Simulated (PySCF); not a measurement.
## EPR calculation of C6H4ClO2

C6H4ClO2, multiplicity 2, computed with UKS B3LYP, pcH-1 on C Cl H O, non-relativistic, mean-field spin-orbit, GIAO (PySCF 2.14.0).

It belongs to a series of runs on one base structure; here: H removed from O.

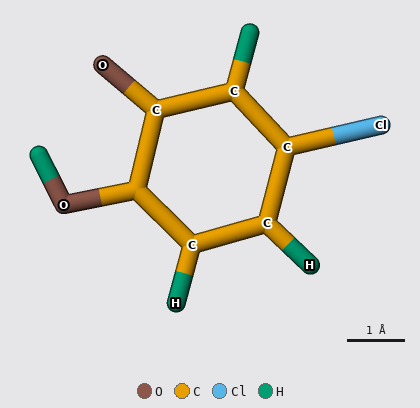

*The structure as given in the input (stick view, seen on its broad side).*

Bond lengths as drawn: C–C 1.37 to 1.47 Å, C–Cl 1.73 Å, C–H 1.08 Å, C–O 1.24 to 1.32 Å and H–O 0.99 Å.

**Input**
```
{"job": {"kind": "epr", "basis": "pcH-1"}, "charge": 0, "multiplicity": 2}
O      1.650725     1.851144     0.285096
C      0.736083     1.020388     0.159248
C     -0.666472     1.287371     0.234541
C     -1.559738     0.265983     0.075103
Cl    -3.254074     0.578153     0.166737
C     -1.151094    -1.061885    -0.164898
C      0.190128    -1.377610    -0.245626
C      1.134984    -0.376866    -0.088908
O      2.440667    -0.578136    -0.146705
H     -0.987135     2.300211     0.417951
H     -1.899973    -1.828372    -0.283839
H      0.512410    -2.390683    -0.426980
H      2.849101     0.310787     0.000551
```

The first line tells a small driver script what to run in PySCF; the rest is the geometry in Å.

Hardware: 1 CPU thread, shared host.

Command:
```bash
OMP_NUM_THREADS=1 python <driver script> task.json out
```

**What the program printed**
```
UKS, coarse grid
  cycle   1  E = -841.48840235  |g| = 7.26e-01
  cycle   2  E = -840.01746152  |g| = 1.84e+00
  cycle   3  E = -841.59269265  |g| = 4.30e-01
  cycle   4  E = -841.68018842  |g| = 1.27e-01
  cycle   5  E = -841.68509003  |g| = 6.59e-02
  cycle   6  E = -841.68699413  |g| = 2.55e-02
  cycle   7  E = -841.68738912  |g| = 1.21e-02
  cycle   8  E = -841.68754186  |g| = 6.92e-03
  cycle   9  E = -841.68760633  |g| = 4.06e-03
  cycle  10  E = -841.68762211  |g| = 1.57e-03
  cycle  11  E = -841.68762463  |g| = 9.95e-04
UKS, final grid
  cycle   1  E = -841.68765418  |g| = 1.66e-03
  cycle   2  E = -841.68765051  |g| = 3.49e-03
  cycle   3  E = -841.68765556  |g| = 3.66e-04
  cycle   4  E = -841.68765563  |g| = 1.44e-04
  cycle   5  E = -841.68765567  |g| = 1.28e-04
  cycle   6  E = -841.68765569  |g| = 3.80e-05
  cycle   7  E = -841.68765569  |g| = 1.01e-05
E = -841.68765569 Eh   <S^2> = 0.7684 (exact 0.7500)
g shifts (ppm)      1          2          3
  rmc          -227       -227       -227
  gc            -10         42         47
  oz_so         -21       2788       5438
  total        -258       2604       5258
hyperfine (MHz)  atom isotope    a_iso     a_fc   dipolar eigenvalues
    0   17O     -23.19     -22.77   -100.26     49.68     50.59
    1   13C     -22.39     -22.43     -3.32      1.51      1.80
    2   13C       6.81       6.82    -11.37    -10.43     21.80
    3   13C     -15.22     -15.25     -1.50      0.43      1.07
    4  35Cl       0.11       0.08     -1.94     -1.35      3.29
    5   13C      26.15      26.22    -26.59    -24.89     51.48
    6   13C     -23.46     -23.47    -14.18      6.24      7.93
    7   13C      20.76      20.85    -25.40    -24.81     50.21
    8   17O     -11.82     -11.80    -41.87     20.68     21.19
    9    1H     -10.30     -10.31     -5.08     -2.11      7.18
   10    1H     -21.90     -21.89    -12.97     -1.12     14.09
   11    1H       5.20       5.20     -3.14     -0.47      3.61
   12    1H      -8.28      -8.28     -7.02     -3.62     10.64
```

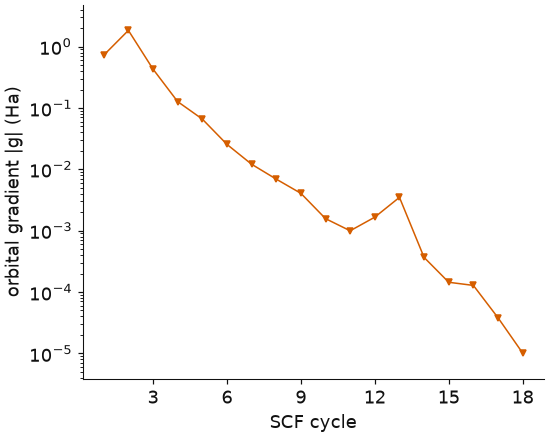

*Convergence of the self-consistent field: orbital gradient |g| against the SCF cycle.*

All cycles printed in the log are drawn one after another.

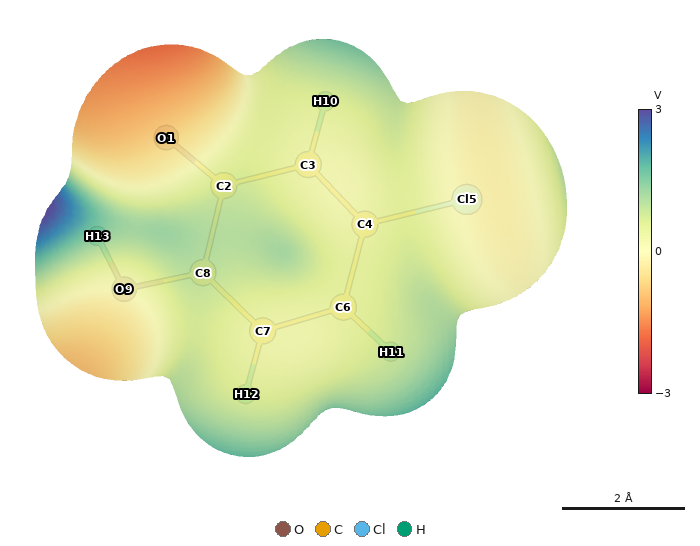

*The molecular electrostatic potential painted on the density surface at 0.004 e/bohr³, seen face on; the colour scale runs from red (negative) to blue (positive).*

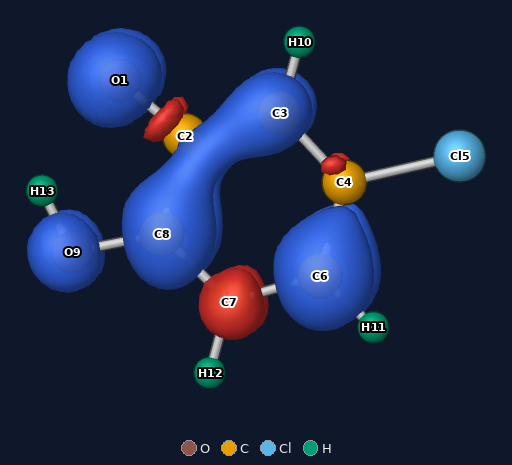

*Isosurfaces of the spin density (α minus β) at +0.02 (blue) and −0.02 e/Å³ (red), seen face on.*

The unpaired spin (1 electron) lies mostly on O1 (about 0.3), C6 (about 0.2), C8 (about 0.2), O9 (about 0.1) and C3 (about 0.1), in electrons by Hirshfeld's partition.

**Results in brief**

| quantity | value |
| --- | --- |
| outcome | converged |
| total energy | −841.687656 hartree |
| ⟨S²⟩ | 0.768 |
| isotropic g | 2.0049 |
| wall time | 2 min |
| peak memory | 0.97 GiB |

Hardware used: one thread of Arm Neoverse V1. The machine was shared with other jobs.
